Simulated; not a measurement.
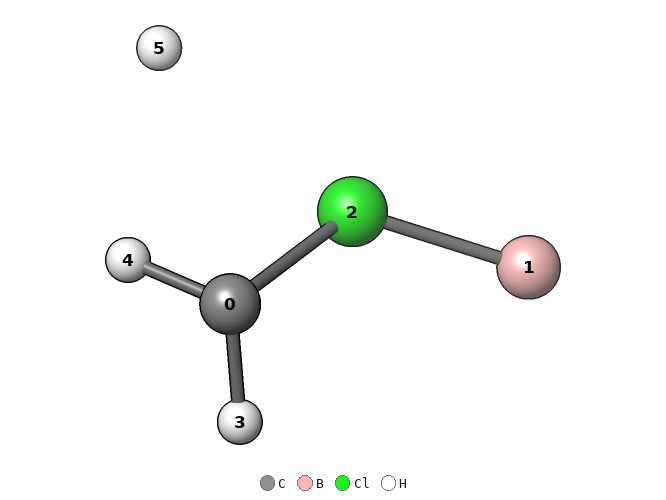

The structure as it stands in the input. Atoms are numbered from 0, in the order of the input.

Input:

```yaml
crystal:
  periodic: [false, false, false]
  atoms:
    - {symbol: C, position_ang: [-0.579879, 0.555417, -0.771969]}
    - {symbol: B, position_ang: [-0.283607, 0.083265, 2.463438]}
    - {symbol: Cl, position_ang: [0.347522, 0.023899, 0.836300]}
    - {symbol: H, position_ang: [-1.552542, 0.017793, -0.613308]}
    - {symbol: H, position_ang: [0.058069, -0.129888, -1.391153]}
    - {symbol: H, position_ang: [2.129083, -0.575201, -0.533645]}
basis:
  gaussian: {orbitals: def2-TZVPD}
total_charge: -1
hamiltonian: {xc: pbe0, dispersion: d4}
relax: {f_tol: 0.005, max_steps: 200}
```

It was started with:

```sh
dft run in.yaml --threads 2 --pin off --events-out ev --progress --plain --max-ram 4352MiB
```

What the program printed (its end):

```
mean field -14271.40865977 eV, -524.4645947382 hartree, gradient 1.3e-5 eV, S^2 0.000000; 1 other end points of the search recorded, 0 dependent functions left out
the calculation of the forces begins
reference -14271.40869759 eV, -524.4645961282 hartree; 16, 16 occupied and 131, 131 virtual orbitals, 800 factors
Total energy: -14271.53272588 eV, -524.4691540839 hartree
Atom 0 at    -0.637260     0.568286    -0.709610 Å, force    -0.002846    -0.003055     0.002110 eV/Å
Atom 1 at    -0.297590     0.170630     2.422164 Å, force    -0.000548     0.001080    -0.002999 eV/Å
Atom 2 at     0.346268     0.006902     0.846214 Å, force    -0.000136    -0.001257     0.000298 eV/Å
Atom 3 at    -1.466777    -0.160941    -0.637459 Å, force     0.003197     0.002554     0.000111 eV/Å
Atom 4 at     0.126929     0.075008    -1.347260 Å, force    -0.000422     0.000837     0.000940 eV/Å
Atom 5 at     2.047076    -0.684600    -0.584385 Å, force     0.000754    -0.000159    -0.000460 eV/Å
Dipole moment:    -0.654211    -0.004106     0.336923 e Å
```

The PBE0-D4/def2-TZVPD run behind this (6 atoms in its input) took 14 s of wall time on 2 threads of AMD EPYC 9R45. The host was shared, and the program was a development build.
